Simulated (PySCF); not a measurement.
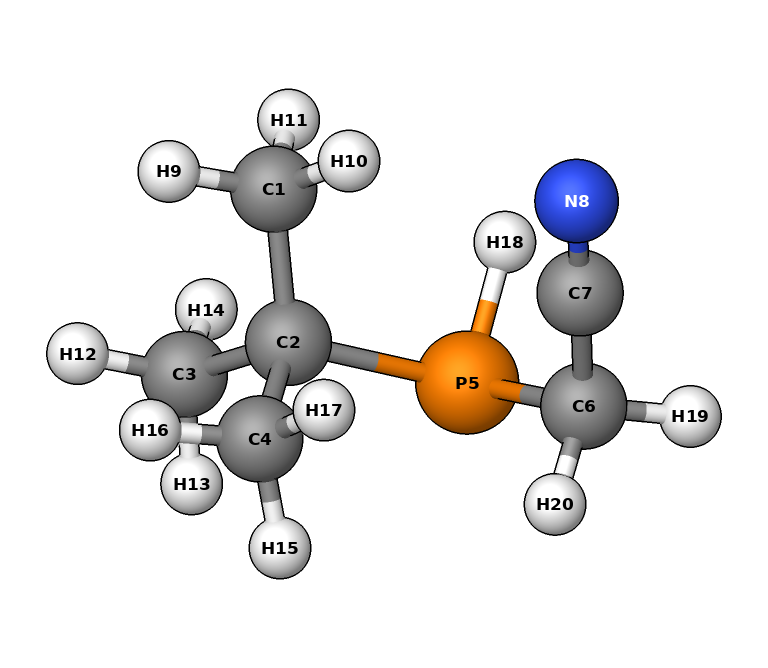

Every bond is drawn as one stick. The geometry was computed by an optimisation with GFN2-xTB. No frequency run is at hand to confirm it as a minimum. Level of theory: PBE0/pcSseg-1 (PySCF 2.14.0).

List the Mayer bond orders of C1–C2, C2–C3, C2–C4, C2–P5, P5–C6, C6–C7, C7–N8 (bonds between heavy atoms, one of each equivalent set).

```csv
bond,Mayer order,length (Å)
C1–C2,1.00,1.527
C2–C3,1.00,1.533
C2–C4,0.99,1.528
C2–P5,0.93,1.899
P5–C6,0.94,1.884
C6–C7,1.01,1.429
C7–N8,2.98,1.145
```

The geometry is semi-empirical. Around P such bond lengths and angles can be off by a tenth of an ångström or more and by several degrees, and values that hang on the shape move with them.

The PBE0/pcSseg-1 NMR shielding run behind this (20 atoms in its input) took 36 s (wall time) on one thread of Arm Neoverse V2, with a peak memory of 0.92 GiB. The host was shared with other jobs.
